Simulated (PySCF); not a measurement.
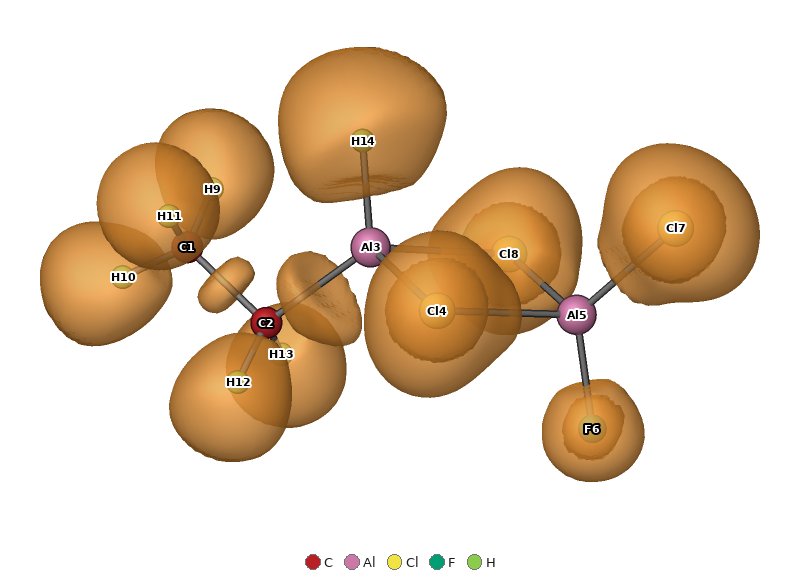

The picture shows: C$_{2}$H$_{6}$Al$_{2}$Cl$_{3}$F. Isosurface of the ELF at 0.8 (orange), seen at a tilt. Only the valence region is drawn (cores and ρ < 0.01 e/Å³ removed).

Geometry: GFN2-xTB.

All numbers below come from wB97X-D/def2-SVPD, SCF density, gas phase (PySCF 2.14.0).

```yaml
atoms:
  - { symbol: C, position_ang: [-2.4397, 0.3432, 0.6136] }
  - { symbol: C, position_ang: [-1.4543, -0.3217, -0.3653] }
  - { symbol: Al, position_ang: [0.2991, 0.2311, 0.3795] }
  - { symbol: Cl, position_ang: [1.7766, -1.3750, 0.6457] }
  - { symbol: Al, position_ang: [3.1523, -0.3636, -0.7491] }
  - { symbol: F, position_ang: [3.0750, -1.2721, -2.1265] }
  - { symbol: Cl, position_ang: [4.8525, 0.2882, 0.1200] }
  - { symbol: Cl, position_ang: [1.6518, 1.2211, -1.0464] }
  - { symbol: H, position_ang: [-2.3055, 1.4248, 0.6141] }
  - { symbol: H, position_ang: [-3.4770, 0.1285, 0.3593] }
  - { symbol: H, position_ang: [-2.2590, -0.0028, 1.6312] }
  - { symbol: H, position_ang: [-1.6567, -1.4019, -0.3787] }
  - { symbol: H, position_ang: [-1.6900, 0.0239, -1.3816] }
  - { symbol: H, position_ang: [0.4743, 1.0759, 1.6621] }
```

**Identify the bonds, lone pairs and shells in this picture.**

The surface consists of one region between bonded Al–C atoms (shared pairs), one region between bonded C–C atoms (shared pairs), six regions around hydrogen nuclei, three regions on Cl in which the atom's valence shell and bonds are merged and one region wrapped around F (its valence shell).

Values along some short contacts:
C–C (1.54 Å): the ELF peaks at about 0.95 between the atoms; localised, covalent bonding. Al–F (1.65 Å): the ELF peaks at about 0.85 in the valence shell of F, 0.5 Å from its nucleus, and is about 0.30 at the midpoint.

Run time: the TDDFT wB97X-D/def2-SVPD run behind this (14 atoms in its input) took 51 s of wall time on one thread of AMD EPYC 9R14, with a peak memory of 1.1 GiB. The host was shared, so the time is rough.
